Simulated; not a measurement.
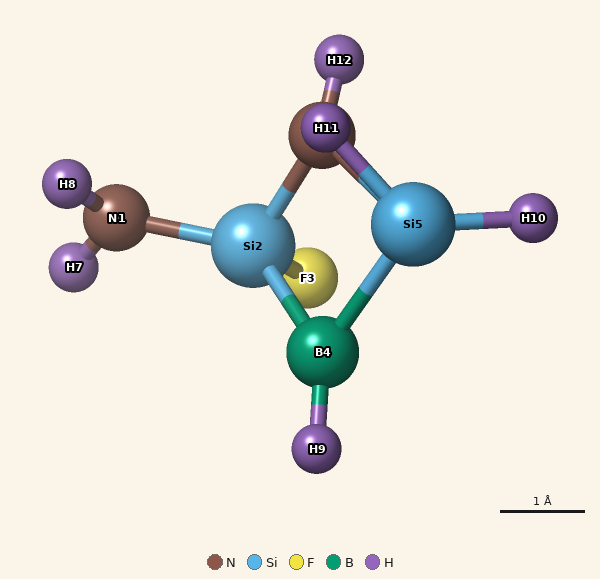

The starting structure (ball-and-stick view, seen at a tilt; atoms are numbered from 1 in the order of the input). Bond lengths as drawn: B–H 1.19 Å, B–Si 2.02 to 2.04 Å, F–Si 1.64 Å, H–N 1.00 to 1.01 Å, H–Si 1.49 to 1.57 Å and N–Si 1.72 to 2.02 Å.

# Run report: BSi$_{2}$N$_{2}$H$_{6}$F, molecular dynamics (part 1 of 4)

The run: molecular dynamics of BSi$_{2}$N$_{2}$H$_{6}$F. Method and program: RHF/cc-pVDZ.

It belongs to a series of runs on one base structure; here: dynamics from the highest image of the converged band. Figures and captions count atoms from 1; the log counts them from 0 in places.

Input
```yaml
crystal:
  periodic: [false, false, false]
  atoms:
    - { symbol: "N", position_ang: [-0.078126, -2.236392, -0.140678] }
    - { symbol: Si, position_ang: [-0.139704, -0.615867, 0.418994] }
    - { symbol: F, position_ang: [-0.145421, -0.759512, 2.052982] }
    - { symbol: B, position_ang: [-1.441117, 0.89977, -0.013036] }
    - { symbol: Si, position_ang: [0.138661, 2.073299, -0.488141] }
    - { symbol: "N", position_ang: [1.178313, 0.369802, -0.153649] }
    - { symbol: H, position_ang: [-0.65356, -2.940794, 0.280838] }
    - { symbol: H, position_ang: [0.083843, -2.428856, -1.110492] }
    - { symbol: H, position_ang: [-2.620515, 1.067497, 0.014635] }
    - { symbol: H, position_ang: [0.555044, 3.114818, 0.491498] }
    - { symbol: H, position_ang: [1.038694, 1.122159, -1.357156] }
    - { symbol: H, position_ang: [2.160788, 0.278874, 0.038205] }
basis:
  gaussian: { orbitals: cc-pVDZ }
hamiltonian:
  xc: hf
md:
  timestep: 0.5
  n_steps: 200
  ensemble: nve
  temperature: 100.0
  initial_velocities: maxwell_boltzmann
  seed: 8875
```

Machine: 2 threads of Intel Xeon @ 2.90GHz (Ice Lake), 16 GiB of memory available, shared host.

Launched with:
```bash
dft run input.yaml --threads 2 --pin off --max-ram 3072MiB --backend cpu --events-out ev --progress --plain --runs-dir out
```

What the program printed
```
Engine: dft, x86_64-unknown-linux-gnu
Functional definition: HF
  exchange = exact_x
  correlation = 0
1313 factors; integrals over basis functions are off by at most 3.5e-4 eV
mean field evaluation 1: about -22154.3587 eV, gradient 4.5e1 eV
mean field evaluation 2: about -22154.4816 eV, gradient 4.5e1 eV
mean field evaluation 4: about -22159.3563 eV, gradient 4.8e0 eV
mean field evaluation 8: about -22159.4735 eV, gradient 4.6e-1 eV
mean field evaluation 16: about -22154.4238 eV, gradient 1.9e1 eV
mean field evaluation 32: about -22159.3052 eV, gradient 4.5e-1 eV
mean field -22159.47692694 eV, -814.3457568320 hartree, gradient 3.0e-5 eV, S^2 0.000000; 0 other end points of the search recorded, 0 dependent functions left out
the calculation of the forces begins
reference -22159.47692694 eV, -814.3457568320 hartree; 31, 31 occupied and 91, 91 virtual orbitals, 1313 factors
md step     0: t =     0.00 fs  T =   100.0 K  F+E_penalty+E_count = -22159.47692694 eV  E_kin = 0.129260 eV  conserved = -22159.34766694 eV  (64 SCF iters)
these checks for a lower state are left out or cut short: starts, cluster_reference, orbital_swaps, neighbouring_geometries, increment
1313 factors; integrals over basis functions are off by at most 3.5e-4 eV
mean field -22159.47537487 eV, -814.3456997946 hartree, gradient 2.2e-5 eV, S^2 0.000000; 0 other end points of the search recorded, 0 dependent functions left out
the calculation of the forces begins
reference -22159.47537487 eV, -814.3456997946 hartree; 31, 31 occupied and 91, 91 virtual orbitals, 1313 factors
md step     1: t =     0.50 fs  T =    98.8 K  F+E_penalty+E_count = -22159.47537487 eV  E_kin = 0.127757 eV  conserved = -22159.34761788 eV  (35 SCF iters)
[... from here on the SCF iterations and repeated set-up lines of each step are left out, up to the last step ...]
md step     2: t =     1.00 fs  T =    96.0 K  F+E_penalty+E_count = -22159.47151670 eV  E_kin = 0.124039 eV  conserved = -22159.34747724 eV  (35 SCF iters)
md step     3: t =     1.50 fs  T =    93.0 K  F+E_penalty+E_count = -22159.46755202 eV  E_kin = 0.120245 eV  conserved = -22159.34730678 eV  (35 SCF iters)
md step     4: t =     2.00 fs  T =    92.0 K  F+E_penalty+E_count = -22159.46612956 eV  E_kin = 0.118946 eV  conserved = -22159.34718399 eV  (36 SCF iters)
md step     5: t =     2.50 fs  T =    94.4 K  F+E_penalty+E_count = -22159.46917135 eV  E_kin = 0.122021 eV  conserved = -22159.34715064 eV  (35 SCF iters)
md step     6: t =     3.00 fs  T =   100.6 K  F+E_penalty+E_count = -22159.47724952 eV  E_kin = 0.130069 eV  conserved = -22159.34718044 eV  (35 SCF iters)
md step     7: t =     3.50 fs  T =   110.5 K  F+E_penalty+E_count = -22159.48999160 eV  E_kin = 0.142797 eV  conserved = -22159.34719438 eV  (34 SCF iters)
md step     8: t =     4.00 fs  T =   123.9 K  F+E_penalty+E_count = -22159.50728735 eV  E_kin = 0.160176 eV  conserved = -22159.34711087 eV  (42 SCF iters)
md step     9: t =     4.50 fs  T =   142.1 K  F+E_penalty+E_count = -22159.53055569 eV  E_kin = 0.183665 eV  conserved = -22159.34689100 eV  (43 SCF iters)
md step    10: t =     5.00 fs  T =   167.8 K  F+E_penalty+E_count = -22159.56338944 eV  E_kin = 0.216838 eV  conserved = -22159.34655153 eV  (43 SCF iters)
md step    11: t =     5.50 fs  T =   205.2 K  F+E_penalty+E_count = -22159.61134827 eV  E_kin = 0.265195 eV  conserved = -22159.34615318 eV  (43 SCF iters)
md step    12: t =     6.00 fs  T =   259.4 K  F+E_penalty+E_count = -22159.68107236 eV  E_kin = 0.335293 eV  conserved = -22159.34577962 eV  (43 SCF iters)
md step    13: t =     6.50 fs  T =   335.4 K  F+E_penalty+E_count = -22159.77904208 eV  E_kin = 0.433524 eV  conserved = -22159.34551857 eV  (42 SCF iters)
md step    14: t =     7.00 fs  T =   437.0 K  F+E_penalty+E_count = -22159.91027733 eV  E_kin = 0.564831 eV  conserved = -22159.34544625 eV  (40 SCF iters)
md step    15: t =     7.50 fs  T =   566.0 K  F+E_penalty+E_count = -22160.07721392 eV  E_kin = 0.731603 eV  conserved = -22159.34561078 eV  (41 SCF iters)
md step    16: t =     8.00 fs  T =   721.8 K  F+E_penalty+E_count = -22160.27898855 eV  E_kin = 0.932973 eV  conserved = -22159.34601565 eV  (40 SCF iters)
md step    17: t =     8.50 fs  T =   901.1 K  F+E_penalty+E_count = -22160.51133874 eV  E_kin = 1.164722 eV  conserved = -22159.34661639 eV  (40 SCF iters)
md step    18: t =     9.00 fs  T =  1098.4 K  F+E_penalty+E_count = -22160.76714559 eV  E_kin = 1.419802 eV  conserved = -22159.34734318 eV  (39 SCF iters)
md step    19: t =     9.50 fs  T =  1306.8 K  F+E_penalty+E_count = -22161.03732593 eV  E_kin = 1.689187 eV  conserved = -22159.34813860 eV  (39 SCF iters)
md step    20: t =    10.00 fs  T =  1518.3 K  F+E_penalty+E_count = -22161.31157923 eV  E_kin = 1.962597 eV  conserved = -22159.34898201 eV  (40 SCF iters)
md step    21: t =    10.50 fs  T =  1724.3 K  F+E_penalty+E_count = -22161.57868335 eV  E_kin = 2.228810 eV  conserved = -22159.34987349 eV  (39 SCF iters)
md step    22: t =    11.00 fs  T =  1915.4 K  F+E_penalty+E_count = -22161.82657156 eV  E_kin = 2.475787 eV  conserved = -22159.35078481 eV  (39 SCF iters)
md step    23: t =    11.50 fs  T =  2082.0 K  F+E_penalty+E_count = -22162.04284019 eV  E_kin = 2.691216 eV  conserved = -22159.35162387 eV  (39 SCF iters)
md step    24: t =    12.00 fs  T =  2215.6 K  F+E_penalty+E_count = -22162.21613878 eV  E_kin = 2.863886 eV  conserved = -22159.35225301 eV  (39 SCF iters)
md step    25: t =    12.50 fs  T =  2309.8 K  F+E_penalty+E_count = -22162.33816050 eV  E_kin = 2.985609 eV  conserved = -22159.35255200 eV  (39 SCF iters)
md step    26: t =    13.00 fs  T =  2361.8 K  F+E_penalty+E_count = -22162.40533806 eV  E_kin = 3.052859 eV  conserved = -22159.35247925 eV  (39 SCF iters)
md step    27: t =    13.50 fs  T =  2373.0 K  F+E_penalty+E_count = -22162.41939568 eV  E_kin = 3.067307 eV  conserved = -22159.35208885 eV  (39 SCF iters)
md step    28: t =    14.00 fs  T =  2348.0 K  F+E_penalty+E_count = -22162.38652613 eV  E_kin = 3.035026 eV  conserved = -22159.35150006 eV  (39 SCF iters)
md step    29: t =    14.50 fs  T =  2293.7 K  F+E_penalty+E_count = -22162.31562165 eV  E_kin = 2.964774 eV  conserved = -22159.35084807 eV  (39 SCF iters)
md step    30: t =    15.00 fs  T =  2217.3 K  F+E_penalty+E_count = -22162.21627753 eV  E_kin = 2.866035 eV  conserved = -22159.35024289 eV  (39 SCF iters)
md step    31: t =    15.50 fs  T =  2125.5 K  F+E_penalty+E_count = -22162.09718809 eV  E_kin = 2.747442 eV  conserved = -22159.34974629 eV  (39 SCF iters)
md step    32: t =    16.00 fs  T =  2023.8 K  F+E_penalty+E_count = -22161.96527191 eV  E_kin = 2.615901 eV  conserved = -22159.34937046 eV  (41 SCF iters)
md step    33: t =    16.50 fs  T =  1915.9 K  F+E_penalty+E_count = -22161.82556757 eV  E_kin = 2.476482 eV  conserved = -22159.34908531 eV  (43 SCF iters)
md step    34: t =    17.00 fs  T =  1804.8 K  F+E_penalty+E_count = -22161.68175079 eV  E_kin = 2.332911 eV  conserved = -22159.34883999 eV  (43 SCF iters)
md step    35: t =    17.50 fs  T =  1693.0 K  F+E_penalty+E_count = -22161.53696373 eV  E_kin = 2.188377 eV  conserved = -22159.34858663 eV  (43 SCF iters)
md step    36: t =    18.00 fs  T =  1583.1 K  F+E_penalty+E_count = -22161.39456501 eV  E_kin = 2.046259 eV  conserved = -22159.34830636 eV  (42 SCF iters)
md step    37: t =    18.50 fs  T =  1477.9 K  F+E_penalty+E_count = -22161.25839589 eV  E_kin = 1.910368 eV  conserved = -22159.34802752 eV  (43 SCF iters)
md step    38: t =    19.00 fs  T =  1380.6 K  F+E_penalty+E_count = -22161.13233550 eV  E_kin = 1.784524 eV  conserved = -22159.34781130 eV  (41 SCF iters)
md step    39: t =    19.50 fs  T =  1293.2 K  F+E_penalty+E_count = -22161.01935611 eV  E_kin = 1.671644 eV  conserved = -22159.34771212 eV  (42 SCF iters)
md step    40: t =    20.00 fs  T =  1216.9 K  F+E_penalty+E_count = -22160.92070078 eV  E_kin = 1.572968 eV  conserved = -22159.34773301 eV  (42 SCF iters)
md step    41: t =    20.50 fs  T =  1151.2 K  F+E_penalty+E_count = -22160.83584251 eV  E_kin = 1.488027 eV  conserved = -22159.34781522 eV  (43 SCF iters)
md step    42: t =    21.00 fs  T =  1095.1 K  F+E_penalty+E_count = -22160.76336706 eV  E_kin = 1.415493 eV  conserved = -22159.34787411 eV  (42 SCF iters)
md step    43: t =    21.50 fs  T =  1047.8 K  F+E_penalty+E_count = -22160.70225518 eV  E_kin = 1.354405 eV  conserved = -22159.34785039 eV  (42 SCF iters)
md step    44: t =    22.00 fs  T =  1009.6 K  F+E_penalty+E_count = -22160.65280053 eV  E_kin = 1.305062 eV  conserved = -22159.34773829 eV  (43 SCF iters)
md step    45: t =    22.50 fs  T =   981.8 K  F+E_penalty+E_count = -22160.61671720 eV  E_kin = 1.269137 eV  conserved = -22159.34757980 eV  (42 SCF iters)
md step    46: t =    23.00 fs  T =   966.3 K  F+E_penalty+E_count = -22160.59650278 eV  E_kin = 1.249063 eV  conserved = -22159.34743982 eV  (43 SCF iters)
md step    47: t =    23.50 fs  T =   964.8 K  F+E_penalty+E_count = -22160.59443869 eV  E_kin = 1.247059 eV  conserved = -22159.34737960 eV  (43 SCF iters)
md step    48: t =    24.00 fs  T =   978.0 K  F+E_penalty+E_count = -22160.61163368 eV  E_kin = 1.264190 eV  conserved = -22159.34744414 eV  (43 SCF iters)
md step    49: t =    24.50 fs  T =  1005.5 K  F+E_penalty+E_count = -22160.64734097 eV  E_kin = 1.299681 eV  conserved = -22159.34766029 eV  (42 SCF iters)
md step    50: t =    25.00 fs  T =  1044.8 K  F+E_penalty+E_count = -22160.69859066 eV  E_kin = 1.350547 eV  conserved = -22159.34804363 eV  (42 SCF iters)
md step    51: t =    25.50 fs  T =  1091.9 K  F+E_penalty+E_count = -22160.76004314 eV  E_kin = 1.411436 eV  conserved = -22159.34860723 eV  (44 SCF iters)
md step    52: t =    26.00 fs  T =  1140.8 K  F+E_penalty+E_count = -22160.82392852 eV  E_kin = 1.474560 eV  conserved = -22159.34936812 eV  (42 SCF iters)
md step    53: t =    26.50 fs  T =  1183.4 K  F+E_penalty+E_count = -22160.87998792 eV  E_kin = 1.529653 eV  conserved = -22159.35033520 eV  (44 SCF iters)
md step    54: t =    27.00 fs  T =  1210.0 K  F+E_penalty+E_count = -22160.91557361 eV  E_kin = 1.564105 eV  conserved = -22159.35146839 eV  (44 SCF iters)
md step    55: t =    27.50 fs  T =  1209.9 K  F+E_penalty+E_count = -22160.91653536 eV  E_kin = 1.563946 eV  conserved = -22159.35258918 eV  (44 SCF iters)
md step    56: t =    28.00 fs  T =  1173.5 K  F+E_penalty+E_count = -22160.87015202 eV  E_kin = 1.516870 eV  conserved = -22159.35328248 eV  (44 SCF iters)
md step    57: t =    28.50 fs  T =  1097.4 K  F+E_penalty+E_count = -22160.77139787 eV  E_kin = 1.418492 eV  conserved = -22159.35290564 eV  (43 SCF iters)
md step    58: t =    29.00 fs  T =   991.1 K  F+E_penalty+E_count = -22160.63201663 eV  E_kin = 1.281104 eV  conserved = -22159.35091242 eV  (44 SCF iters)
md step    59: t =    29.50 fs  T =   881.8 K  F+E_penalty+E_count = -22160.48732613 eV  E_kin = 1.139794 eV  conserved = -22159.34753209 eV  (40 SCF iters)
md step    60: t =    30.00 fs  T =   809.9 K  F+E_penalty+E_count = -22160.39110383 eV  E_kin = 1.046823 eV  conserved = -22159.34428060 eV  (41 SCF iters)
md step    61: t =    30.50 fs  T =   811.7 K  F+E_penalty+E_count = -22160.39253544 eV  E_kin = 1.049264 eV  conserved = -22159.34327100 eV  (40 SCF iters)
md step    62: t =    31.00 fs  T =   898.2 K  F+E_penalty+E_count = -22160.50630969 eV  E_kin = 1.160978 eV  conserved = -22159.34533217 eV  (41 SCF iters)
md step    63: t =    31.50 fs  T =  1046.1 K  F+E_penalty+E_count = -22160.70134775 eV  E_kin = 1.352213 eV  conserved = -22159.34913520 eV  (40 SCF iters)
md step    64: t =    32.00 fs  T =  1212.3 K  F+E_penalty+E_count = -22160.91951461 eV  E_kin = 1.566982 eV  conserved = -22159.35253267 eV  (40 SCF iters)
md step    65: t =    32.50 fs  T =  1355.6 K  F+E_penalty+E_count = -22161.10650167 eV  E_kin = 1.752229 eV  conserved = -22159.35427317 eV  (45 SCF iters)
md step    66: t =    33.00 fs  T =  1451.9 K  F+E_penalty+E_count = -22161.23109594 eV  E_kin = 1.876739 eV  conserved = -22159.35435658 eV  (43 SCF iters)
md step    67: t =    33.50 fs  T =  1495.6 K  F+E_penalty+E_count = -22161.28663014 eV  E_kin = 1.933206 eV  conserved = -22159.35342448 eV  (44 SCF iters)
md step    68: t =    34.00 fs  T =  1493.4 K  F+E_penalty+E_count = -22161.28250654 eV  E_kin = 1.930377 eV  conserved = -22159.35212935 eV  (44 SCF iters)
md step    69: t =    34.50 fs  T =  1457.5 K  F+E_penalty+E_count = -22161.23479454 eV  E_kin = 1.883916 eV  conserved = -22159.35087875 eV  (42 SCF iters)
md step    70: t =    35.00 fs  T =  1400.4 K  F+E_penalty+E_count = -22161.16004641 eV  E_kin = 1.810207 eV  conserved = -22159.34983940 eV  (42 SCF iters)
md step    71: t =    35.50 fs  T =  1333.3 K  F+E_penalty+E_count = -22161.07251220 eV  E_kin = 1.723466 eV  conserved = -22159.34904583 eV  (44 SCF iters)
md step    72: t =    36.00 fs  T =  1264.8 K  F+E_penalty+E_count = -22160.98333410 eV  E_kin = 1.634845 eV  conserved = -22159.34848960 eV  (41 SCF iters)
md step    73: t =    36.50 fs  T =  1200.9 K  F+E_penalty+E_count = -22160.90046059 eV  E_kin = 1.552310 eV  conserved = -22159.34815105 eV  (44 SCF iters)
md step    74: t =    37.00 fs  T =  1145.6 K  F+E_penalty+E_count = -22160.82881544 eV  E_kin = 1.480831 eV  conserved = -22159.34798488 eV  (44 SCF iters)
md step    75: t =    37.50 fs  T =  1100.9 K  F+E_penalty+E_count = -22160.77089848 eV  E_kin = 1.422992 eV  conserved = -22159.34790661 eV  (44 SCF iters)
md step    76: t =    38.00 fs  T =  1067.8 K  F+E_penalty+E_count = -22160.72801415 eV  E_kin = 1.380208 eV  conserved = -22159.34780651 eV  (44 SCF iters)
md step    77: t =    38.50 fs  T =  1047.7 K  F+E_penalty+E_count = -22160.70185288 eV  E_kin = 1.354250 eV  conserved = -22159.34760324 eV  (44 SCF iters)
md step    78: t =    39.00 fs  T =  1043.1 K  F+E_penalty+E_count = -22160.69564581 eV  E_kin = 1.348351 eV  conserved = -22159.34729447 eV  (44 SCF iters)
md step    79: t =    39.50 fs  T =  1057.7 K  F+E_penalty+E_count = -22160.71415780 eV  E_kin = 1.367191 eV  conserved = -22159.34696658 eV  (43 SCF iters)
md step    80: t =    40.00 fs  T =  1095.2 K  F+E_penalty+E_count = -22160.76237799 eV  E_kin = 1.415623 eV  conserved = -22159.34675510 eV  (42 SCF iters)
md step    81: t =    40.50 fs  T =  1157.9 K  F+E_penalty+E_count = -22160.84350357 eV  E_kin = 1.496730 eV  conserved = -22159.34677402 eV  (42 SCF iters)
md step    82: t =    41.00 fs  T =  1245.7 K  F+E_penalty+E_count = -22160.95723525 eV  E_kin = 1.610173 eV  conserved = -22159.34706252 eV  (42 SCF iters)
md step    83: t =    41.50 fs  T =  1355.1 K  F+E_penalty+E_count = -22161.09921019 eV  E_kin = 1.751641 eV  conserved = -22159.34756937 eV  (39 SCF iters)
md step    84: t =    42.00 fs  T =  1480.4 K  F+E_penalty+E_count = -22161.26178198 eV  E_kin = 1.913598 eV  conserved = -22159.34818441 eV  (39 SCF iters)
md step    85: t =    42.50 fs  T =  1614.5 K  F+E_penalty+E_count = -22161.43567457 eV  E_kin = 2.086878 eV  conserved = -22159.34879661 eV  (39 SCF iters)
md step    86: t =    43.00 fs  T =  1750.2 K  F+E_penalty+E_count = -22161.61169027 eV  E_kin = 2.262351 eV  conserved = -22159.34933959 eV  (40 SCF iters)
md step    87: t =    43.50 fs  T =  1881.4 K  F+E_penalty+E_count = -22161.78176555 eV  E_kin = 2.431950 eV  conserved = -22159.34981603 eV  (40 SCF iters)
md step    88: t =    44.00 fs  T =  2002.7 K  F+E_penalty+E_count = -22161.93899216 eV  E_kin = 2.588694 eV  conserved = -22159.35029832 eV  (40 SCF iters)
md step    89: t =    44.50 fs  T =  2108.7 K  F+E_penalty+E_count = -22162.07658582 eV  E_kin = 2.725683 eV  conserved = -22159.35090314 eV  (39 SCF iters)
md step    90: t =    45.00 fs  T =  2192.8 K  F+E_penalty+E_count = -22162.18618848 eV  E_kin = 2.834455 eV  conserved = -22159.35173358 eV  (40 SCF iters)
md step    91: t =    45.50 fs  T =  2246.3 K  F+E_penalty+E_count = -22162.25640250 eV  E_kin = 2.903620 eV  conserved = -22159.35278214 eV  (40 SCF iters)
md step    92: t =    46.00 fs  T =  2258.4 K  F+E_penalty+E_count = -22162.27298211 eV  E_kin = 2.919156 eV  conserved = -22159.35382656 eV  (41 SCF iters)
md step    93: t =    46.50 fs  T =  2218.6 K  F+E_penalty+E_count = -22162.22217083 eV  E_kin = 2.867785 eV  conserved = -22159.35438593 eV  (40 SCF iters)
md step    94: t =    47.00 fs  T =  2122.7 K  F+E_penalty+E_count = -22162.09769024 eV  E_kin = 2.743847 eV  conserved = -22159.35384309 eV  (39 SCF iters)
md step    95: t =    47.50 fs  T =  1978.7 K  F+E_penalty+E_count = -22161.90942925 eV  E_kin = 2.557619 eV  conserved = -22159.35181051 eV  (39 SCF iters)
md step    96: t =    48.00 fs  T =  1810.2 K  F+E_penalty+E_count = -22161.68845466 eV  E_kin = 2.339805 eV  conserved = -22159.34864992 eV  (41 SCF iters)
md step    97: t =    48.50 fs  T =  1652.2 K  F+E_penalty+E_count = -22161.48123861 eV  E_kin = 2.135571 eV  conserved = -22159.34566749 eV  (40 SCF iters)
md step    98: t =    49.00 fs  T =  1536.9 K  F+E_penalty+E_count = -22161.33097964 eV  E_kin = 1.986567 eV  conserved = -22159.34441304 eV  (39 SCF iters)
md step    99: t =    49.50 fs  T =  1478.1 K  F+E_penalty+E_count = -22161.25598243 eV  E_kin = 1.910559 eV  conserved = -22159.34542386 eV  (40 SCF iters)
md step   100: t =    50.00 fs  T =  1465.4 K  F+E_penalty+E_count = -22161.24190994 eV  E_kin = 1.894113 eV  conserved = -22159.34779683 eV  (40 SCF iters)
md step   101: t =    50.50 fs  T =  1472.8 K  F+E_penalty+E_count = -22161.25378771 eV  E_kin = 1.903689 eV  conserved = -22159.35009908 eV  (40 SCF iters)
md step   102: t =    51.00 fs  T =  1473.5 K  F+E_penalty+E_count = -22161.25607898 eV  E_kin = 1.904633 eV  conserved = -22159.35144595 eV  (37 SCF iters)
md step   103: t =    51.50 fs  T =  1450.1 K  F+E_penalty+E_count = -22161.22608060 eV  E_kin = 1.874337 eV  conserved = -22159.35174407 eV  (39 SCF iters)
md step   104: t =    52.00 fs  T =  1396.5 K  F+E_penalty+E_count = -22161.15638450 eV  E_kin = 1.805061 eV  conserved = -22159.35132360 eV  (40 SCF iters)
```

Time and hardware: the run behind this (12 atoms in its input) took 6.8 min (wall time) on 2 threads of Intel Xeon Platinum 8375C (Ice Lake). The machine was shared, so the time is rough. The program was a development build.
